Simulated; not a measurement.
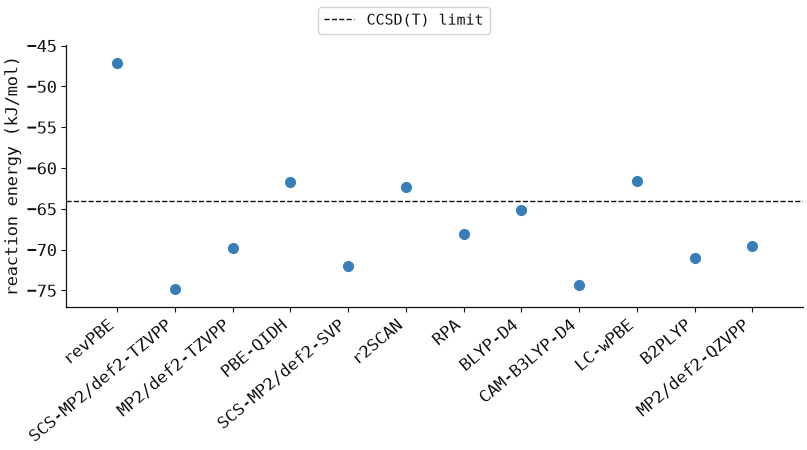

Electronic reaction energy of GeSi₂H₈ ([SiH3][GeH2][SiH3]) + CH₄OS (OCS) → CH₆OSSi ([SiH3]OCS) + GeSiH₆ ([SiH3][GeH3]) (SMILES in brackets) at several levels (functionals in def2-TZVPP unless a basis is named), isolated molecules at PBE0-D4 triple-zeta geometries, minima by their frequencies, no zero-point or thermal terms. The line is frozen-core CCSD(T) at the basis limit (MP2 extrapolated from triple and quadruple zeta, plus CCSD(T) less MP2 in a smaller set). PBE-QIDH, RPA and B2PLYP hold a correlation term that converges slowly with the basis, so part of the distance to the limit is basis error. No dispersion term is added to revPBE, PBE-QIDH, r2SCAN, LC-wPBE and B2PLYP. The distance of SCS-MP2/def2-TZVPP, MP2/def2-TZVPP, SCS-MP2/def2-SVP and MP2/def2-QZVPP to the limit includes basis error.

> What do zero-point energy and temperature add?

Zero-point change −5.0 kJ/mol; at 298.15 K and 1 bar the CCSD(T) limit plus thermal terms gives an enthalpy of reaction of −70.3 and a free energy of −69.2 kJ/mol (harmonic PBE0-D4 modes, ideal gas).

> Which level comes closest to the line (CCSD(T) limit), and which misses most?

Closest BLYP-D4 (−65.1 kJ/mol), against −64.0 kJ/mol; farthest revPBE (−47.2 kJ/mol).

Known limits of this run: no scalar relativity up to krypton; outer-core shells are correlated without core-valence functions, which makes the correlated values less sure; one conformer of each flexible molecule.
